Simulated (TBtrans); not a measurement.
# Eigenchannels: In chain with an S atom on top of one atom

The transmission of an In chain with an S atom on top of one atom is taken apart here into eigenchannels, independent ways through the junction (PBE in SIESTA and TBtrans, DZP basis). They are numbered by size at each energy, so that one number can stand for different waves at different energies. The atoms stand where they were built, without relaxation. Spin–orbit coupling is left out. Both spins are treated alike.

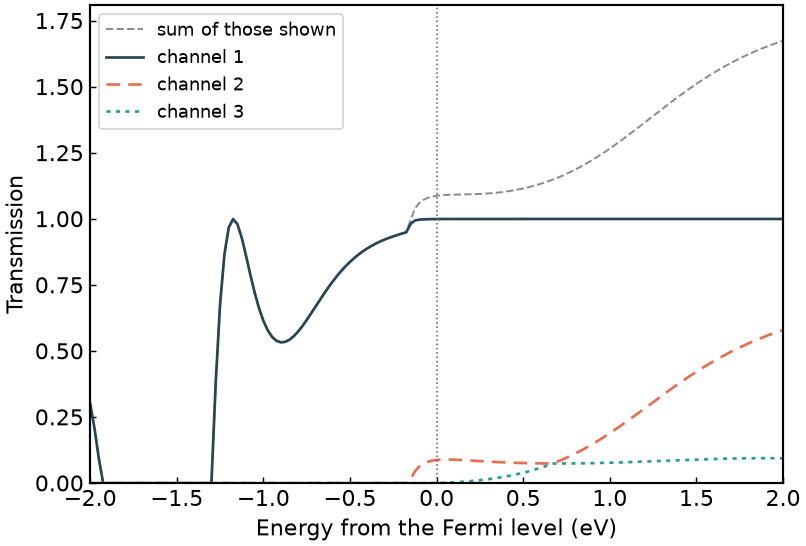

At the Fermi level channel 1, channel 2 and channel 3 pass 1.00, 0.09 and 0.00 of an electron wave for each spin; at low temperature one of them carries about 90 % of the current. In this window channel 2 passes more than a tenth only from 0.78 eV on. The leads are straight, evenly spaced chains, which a free chain of such atoms needn't be.

Values given without a source come from calculations.

The run (TBtrans, transmission, PBE, In11S, 12 atoms, k-mesh 1×1×2, basis DZP, transverse mesh 1×1) took 1.4 s on 4 MPI ranks of Arm Neoverse V2, shared host. The earlier runs whose files it reads are not counted.
